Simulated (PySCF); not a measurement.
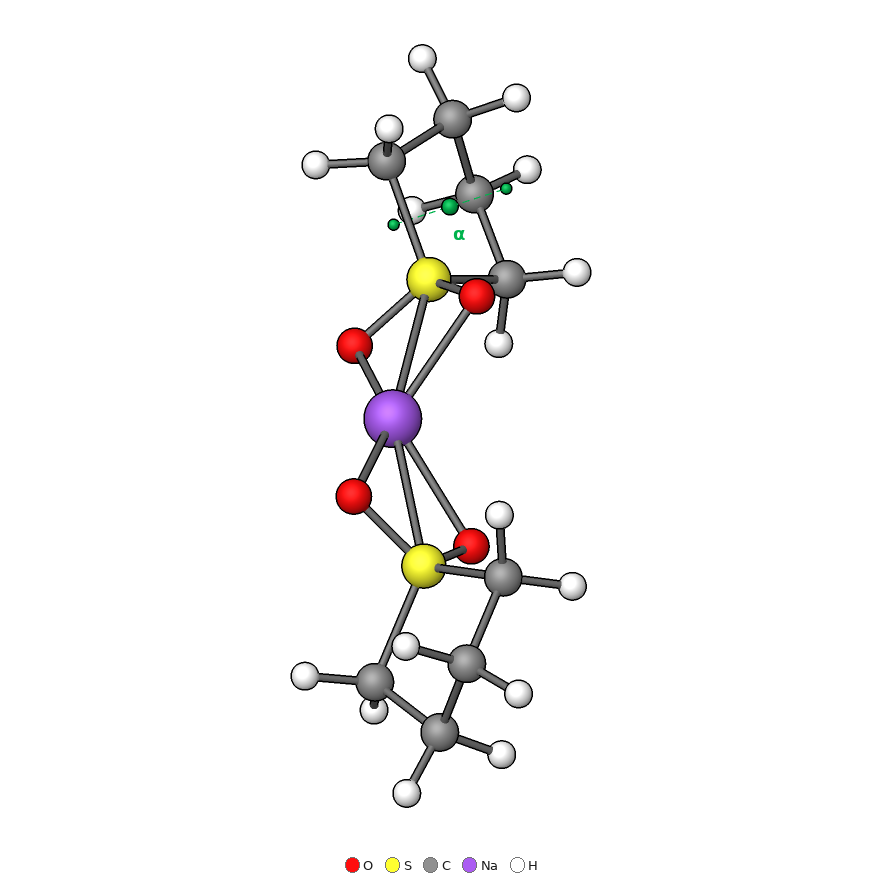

The small points mark where nucleus-independent chemical shifts (NICS) were computed: at the centre of each lettered ring and 1 Å above and below it. State: charge +1, singlet. Computed geometry: GFN2-xTB optimisation. No frequency run is at hand to confirm it as a minimum. Properties computed with GIAO PBE/pcSseg-1 NMR shielding, non-relativistic, gas phase (PySCF 2.14.0).

Give NICS(0), NICS(1) and the out-of-plane component NICS(1)zz for each ring (means of the two sides).

```json
{"ring": "α", "members": "C4S", "NICS(0)": "−5.9", "NICS(1)": "−3.7", "NICS(1)zz": "−2.5"}
```

Values in ppm.

### What do the values say about the ring currents?

Ring α: weak, as in a non-aromatic ring. NICS is one index among several.

The geometry is semi-empirical. Around Na such bond lengths and angles can be off by a tenth of an ångström or more and by several degrees, and values that hang on the shape move with them.

Cost: the PBE/pcSseg-1 NMR shielding run behind this (31 atoms in its input) took 42 s of wall time on one thread of Arm Neoverse N1, with a peak memory of 0.59 GiB. The host was shared, so the time is rough.
